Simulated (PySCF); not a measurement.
# What a change does: NMR shielding calculation on C$_{5}$H$_{11}$AlS

System: C$_{5}$H$_{11}$AlS.
Method of the first run: GIAO PBE0/pcSseg-1 NMR shielding, non-relativistic, gas phase (PySCF 2.14.0).

The geometry comes from this level: GFN2-xTB. Text and figures count atoms from 1; the logs count them from 0 in places.

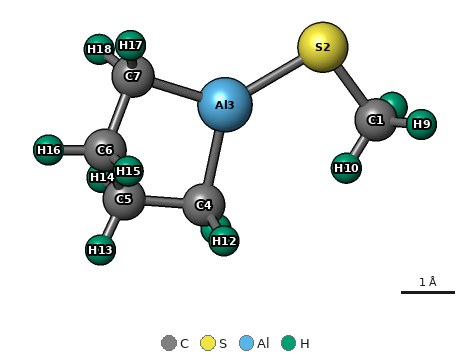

The structure (ball-and-stick view, seen at a tilt; atoms are numbered from 1 in the order of the input). Sticks mark near contacts. Bond lengths as drawn: Al–C 1.99 to 2.00 Å, Al–S 2.20 Å, C–C 1.54 Å, C–H 1.09 to 1.10 Å and C–S 1.84 Å.

Input, the first run:
```
{"job": {"kind": "nmr", "xc": "PBE0", "basis": "pcSseg-1"}, "charge": 0, "multiplicity": 1}
C      3.330303    -0.571779    -0.635753
S      2.767829     1.011871     0.112478
Al     0.605228     0.594091     0.147765
C     -0.379728    -1.023602    -0.485165
C     -1.789286    -0.408208    -0.411596
C     -1.948495     0.466211     0.840509
C     -0.944528     1.635522     0.830364
H      3.810720    -0.344378    -1.582091
H      4.047429    -1.023314     0.042518
H      2.484998    -1.242520    -0.792858
H     -0.207216    -1.428779    -1.487924
H     -0.328281    -1.882383     0.197759
H     -2.560562    -1.184137    -0.415383
H     -1.952948     0.222180    -1.290272
H     -1.766359    -0.160824     1.718295
H     -2.978652     0.828792     0.902861
H     -0.893972     2.101604     1.819593
H     -1.305239     2.415970     0.148069
```

The first line tells a small driver script what to run in PySCF; the rest is the geometry in Å.

Command:
```bash
OMP_NUM_THREADS=1 python <driver script> task.json out
```

Hardware: 1 CPU thread, shared host.

Output (the first run):
```
coarse grid: 15504 points
cycle   1  E = -837.1470716741  dE =  5.110e-01  |g| = 5.096e-01  |ddm| = 3.743e+00
cycle   2  E = -837.1192328906  dE =  2.784e-02  |g| = 6.150e-01  |ddm| = 1.073e+00
cycle   3  E = -837.2212883097  dE = -1.021e-01  |g| = 5.117e-02  |ddm| = 6.008e-01
cycle   4  E = -837.2218656918  dE = -5.774e-04  |g| = 2.512e-02  |ddm| = 8.787e-02
cycle   5  E = -837.2220298160  dE = -1.641e-04  |g| = 5.016e-03  |ddm| = 3.318e-02
cycle   6  E = -837.2220363434  dE = -6.527e-06  |g| = 1.046e-03  |ddm| = 6.992e-03
final grid: 138768 points
cycle   7  E = -837.2662895017  dE = -3.007e-05  |g| = 9.490e-03  |ddm| = 2.755e-02
cycle   8  E = -837.2662704701  dE =  1.903e-05  |g| = 1.266e-02  |ddm| = 1.892e-02
cycle   9  E = -837.2663128188  dE = -4.235e-05  |g| = 4.885e-04  |ddm| = 1.151e-02
cycle  10  E = -837.2663128824  dE = -6.355e-08  |g| = 1.736e-04  |ddm| = 8.470e-04
cycle  11  E = -837.2663128905  dE = -8.098e-09  |g| = 4.318e-05  |ddm| = 2.501e-04
cycle  12  E = -837.2663128909  dE = -4.634e-10  |g| = 1.095e-05  |ddm| = 5.222e-05
converged SCF energy = -837.2663128909

GIAO shielding tensors (ppm)
atom      isotropic    diamagn.    paramagn.     s11        s22        s33       span
  0 C      170.935     250.530     -79.595    158.580    164.336    189.891     31.311
  1 S      605.951    1058.952    -453.002    464.857    675.543    677.452    212.595
  2 Al     272.718     796.230    -523.512    250.064    282.173    285.916     35.852
  3 C      176.755     251.143     -74.388    159.867    174.727    195.670     35.803
  4 C      155.616     248.105     -92.489    148.906    152.304    165.637     16.732
  5 C      154.644     249.279     -94.635    146.527    150.882    166.523     19.996
  6 C      175.537     251.284     -75.747    159.936    174.384    192.291     32.355
  7 H       29.185      28.792       0.394     23.552     26.486     37.518     13.966
  8 H       29.212      28.724       0.488     23.451     26.636     37.550     14.099
  9 H       29.184      31.265      -2.080     22.085     30.471     34.997     12.913
 10 H       30.773      31.256      -0.484     25.824     29.251     37.244     11.420
 11 H       31.343      31.404      -0.060     26.568     29.280     38.182     11.615
 12 H       29.280      29.910      -0.630     23.774     27.757     36.310     12.536
 13 H       30.823      31.332      -0.509     26.306     29.021     37.143     10.837
 14 H       30.781      31.318      -0.537     26.566     28.917     36.859     10.293
 15 H       29.274      29.398      -0.124     23.756     27.623     36.443     12.687
 16 H       30.826      30.123       0.703     26.390     28.343     37.745     11.356
 17 H       31.313      30.558       0.755     26.989     28.494     38.456     11.468
```

The input of the second run differs as follows (lines with − go, lines with + come):
```diff
-"xc": "PBE0"
-"basis": "pcSseg-1"
+"xc": "mPW1PW91"
+"basis": "6-31G"
+"pop": false
+"scf": {"conv": 1e-08
+"aux": "def2-universal-jkfit"}
```

Predict how the results change.

The total energies belong to different models, so their difference says nothing on which is more stable or more accurate. The HOMO goes from −7.04 to −6.94 eV. The dipole moment goes from 1.71 to 2.27 D. Of all shieldings, the largest change is that of Al3, by +53.6 ppm. The functional changes from PBE0 to mPW1PW91. The SCF takes 8 iterations against 12. The basis functions go from 188 to 93.

Output (the second run):
```
final grid: 138768 points
cycle   1  E = -837.6027330124  dE =  5.984e-01  |g| = 4.974e-01  |ddm| = 3.738e+00
cycle   2  E = -837.5861622242  dE =  1.657e-02  |g| = 5.589e-01  |ddm| = 1.295e+00
cycle   3  E = -837.6787782363  dE = -9.262e-02  |g| = 3.312e-02  |ddm| = 6.792e-01
cycle   4  E = -837.6789976347  dE = -2.194e-04  |g| = 2.046e-02  |ddm| = 7.903e-02
cycle   5  E = -837.6791487203  dE = -1.511e-04  |g| = 1.604e-03  |ddm| = 3.220e-02
cycle   6  E = -837.6791493662  dE = -6.459e-07  |g| = 8.984e-04  |ddm| = 3.223e-03
cycle   7  E = -837.6791496023  dE = -2.361e-07  |g| = 1.060e-04  |ddm| = 1.214e-03
cycle   8  E = -837.6791496062  dE = -3.892e-09  |g| = 2.563e-05  |ddm| = 2.335e-04
converged SCF energy = -837.6791496062

GIAO shielding tensors (ppm)
atom      isotropic    diamagn.    paramagn.     s11        s22        s33       span
  0 C      184.265     253.977     -69.712    169.986    178.134    204.675     34.688
  1 S      643.634    1057.849    -414.215    471.819    711.791    747.293    275.474
  2 Al     326.272     794.783    -468.511    300.206    336.922    341.688     41.482
  3 C      188.103     246.515     -58.412    174.705    184.038    205.567     30.862
  4 C      172.094     242.002     -69.908    164.433    169.466    182.383     17.950
  5 C      171.109     243.285     -72.177    161.349    168.760    183.217     21.868
  6 C      187.022     247.409     -60.387    173.942    184.691    202.434     28.493
  7 H       30.498      30.449       0.050     25.107     27.558     38.830     13.724
  8 H       30.515      30.452       0.063     24.991     27.697     38.857     13.867
  9 H       30.713      30.136       0.577     23.282     32.480     36.377     13.095
 10 H       32.093      30.241       1.852     26.774     30.435     39.068     12.294
 11 H       32.496      30.128       2.368     27.371     30.306     39.810     12.439
 12 H       30.597      30.221       0.376     24.786     29.046     37.960     13.174
 13 H       31.821      30.042       1.780     27.190     30.052     38.222     11.032
 14 H       31.782      29.800       1.982     27.435     29.964     37.948     10.513
 15 H       30.587      30.532       0.055     24.748     28.928     38.087     13.339
 16 H       32.111      30.121       1.989     27.323     29.490     39.518     12.195
 17 H       32.433      30.230       2.203     27.769     29.513     40.018     12.249
```

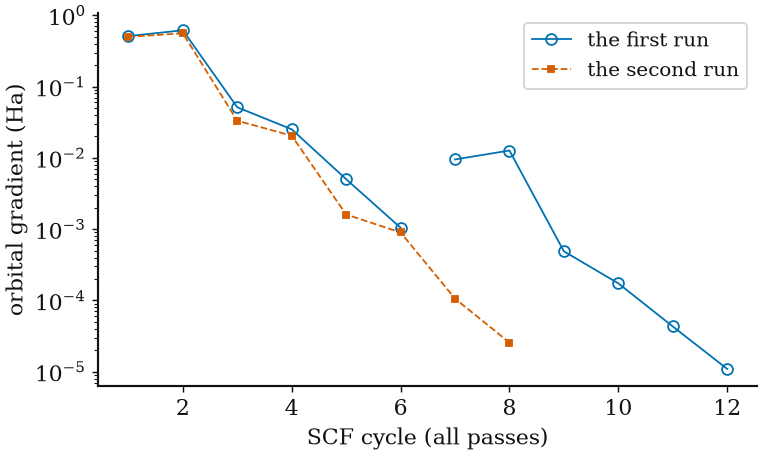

Convergence of the two runs: orbital gradient against the SCF cycle. A break in a curve parts two SCF passes (coarse and final grid). The first run takes 12 cycles in all, and the second run takes 8.

The two runs side by side:

| quantity | the first run | the second run |
| --- | --- | --- |
| outcome | converged | converged |
| total energy (hartree) | −837.266313 | −837.679150 |
| HOMO (eV) | −7.04 | −6.94 |
| LUMO (eV) | −0.69 | −0.65 |
| dipole moment (D) | 1.71 | 2.27 |
| shielding of C1 (ppm) | 170.9 | 184.3 |
| shielding of S2 (ppm) | 606.0 | 643.6 |
| shielding of Al3 (ppm) | 272.7 | 326.3 |
| shielding of C4 (ppm) | 176.8 | 188.1 |
| shielding of C5 (ppm) | 155.6 | 172.1 |
| shielding of C6 (ppm) | 154.6 | 171.1 |
| shielding of C7 (ppm) | 175.5 | 187.0 |
| SCF iterations | 12 | 8 |
| basis functions | 188 | 93 |
| wall time (shared host) | 17 s | 6.6 s |

Hardware used for the timed runs behind this: one thread of AMD EPYC 9R45. The machines were shared with other jobs.
